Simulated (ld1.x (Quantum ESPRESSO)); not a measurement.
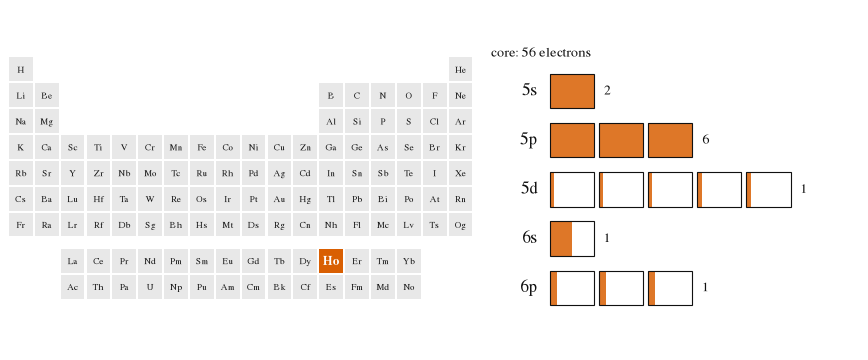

*Left, the place of holmium in the periodic table; right, the valence shells of the reference configuration: a box for each of the 2l + 1 orbitals, shaded by the share of the shell that is filled, with the electron count at the right. The shells are those of the unaltered input.*

# Pseudopotential generation, with input and output: Ho

- system: holmium (Ho, Z = 67), core [Kr] 4d10 4f10, reference valence 5s2 5p6 5d1 6s1 6p1, valence charge 11. (This line and the method describe the unaltered input from which the odd one was made.)
- method: PAW potential, LDA (PZ), scalar-relativistic, made with ld1.x (Quantum ESPRESSO) 7.5

Input file:
```
 &input
   title='Ho', zed=67., rel=1, dft='PZ', iswitch=3,
   config='[Ne] 4f10 5d1 6s1 6p1',
   nld=3, rlderiv=3.00, eminld=-6.0, emaxld=5.0, deld=0.02
 /
 &inputp
   pseudotype=3, lpaw=.true., tm=.true., lloc=-1, rcloc=2.00,
   nlcc=.true., new_core_ps=.true.,
   which_augfun='BESSEL', rmatch_augfun=1.25,
   file_pseudopw='Ho.UPF', file_wfcaegen='ae.wfc', file_wfcncgen='nc.wfc', file_beta='beta', file_chi='chi', file_wfcusgen='us.wfc'
 /
6
5S  1  0   2.00   0.00  1.70  1.85  0.0
6S  2  0   1.00   0.00  1.70  1.85  0.0
5P  2  1   6.00   0.00  2.00  2.45  0.0
6P  3  1   1.00   0.00  2.00  2.45  0.0
5D  3  2   1.00   0.00  2.35  2.75  0.0
5D  3  2   0.00   0.10  2.35  2.75  0.0
 &test
   configts(1)='5s2 5p6 5d1 6s1 6p1'
 /
```

Run as:
```bash
ld1.x < Ho.in > Ho.out
```

Log:
```
     Program LD1 v.7.5

 %%%%%%%%%%%%%%%%%%%%%%%%%%%%%%%%%%%%%%%%%%%%%%%%%%%%%%%%%%%%%%%%%%%%%%%%%%%%%%
     Error in routine ld1_setup (1):
     all electron wfc corresponding to pseudo-state 5S not found
 %%%%%%%%%%%%%%%%%%%%%%%%%%%%%%%%%%%%%%%%%%%%%%%%%%%%%%%%%%%%%%%%%%%%%%%%%%%%%%

     stopping ...
```

What the run reported:

- outcome: refused by the program
- hardware: 1 CPU thread, shared host

Diagnosis:

One thing in this input was made wrong on purpose: core typed as [Ne] in place of [Xe]. The generator stopped with the message “ld1_setup: all electron wfc corresponding to pseudo-state 5S not found”. The open f shell is frozen into the core, so the potential fits one valence alone and carries no f magnetism.

Time and hardware: the calculation behind this lasted 0.01 s of wall time on one thread (processor not recorded).
